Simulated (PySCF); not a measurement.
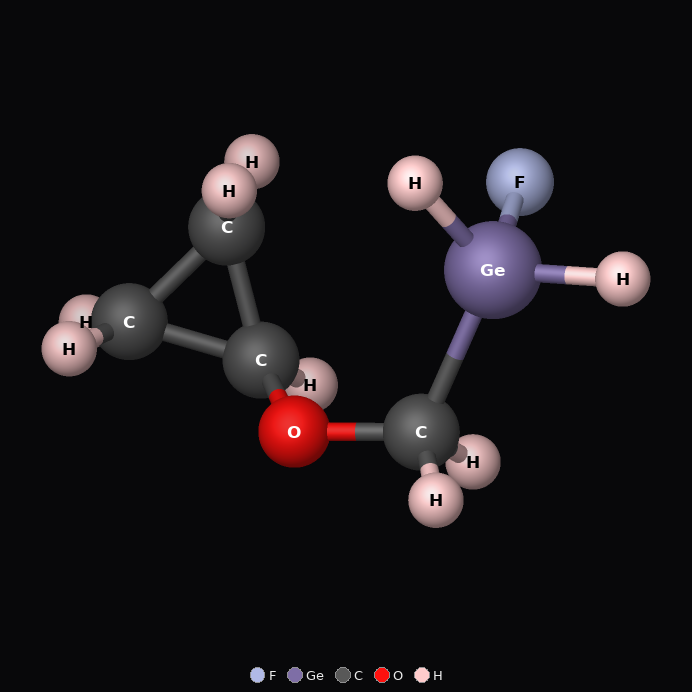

Computed geometry: GFN2-xTB optimisation. No frequency run is at hand to confirm it as a minimum. Properties computed with CAM-B3LYP/def2-SVPD, gas phase (PySCF 2.14.0). Excitations: vertical, linear response.

Predict the main results.

The species is C4H9FGeO (`[F][GeH2][CH2]OC1CC1`).
- dipole moment: 1.50 D
- HOMO energy (Kohn–Sham orbital): −8.57 eV
- LUMO energy (Kohn–Sham orbital): 0.80 eV
- HOMO–LUMO gap: 9.37 eV
- mean static polarisability: 79.3 bohr³
- lowest vertical singlet excitation: 6.36 eV
- its oscillator strength: 0.012
- brightest of the 8 lowest singlets: 7.54 eV
- its oscillator strength: 0.16

The geometry is semi-empirical. Around Ge such bond lengths and angles can be off by a tenth of an ångström or more and by several degrees, and values that hang on the shape move with them.

Run time: the TDDFT CAM-B3LYP/def2-SVPD run behind this (16 atoms in its input) needed 3.3 min on one thread of Intel Xeon at 2.5 GHz, with a peak memory of 1.1 GiB. The host was shared with other jobs, which can slow a run.
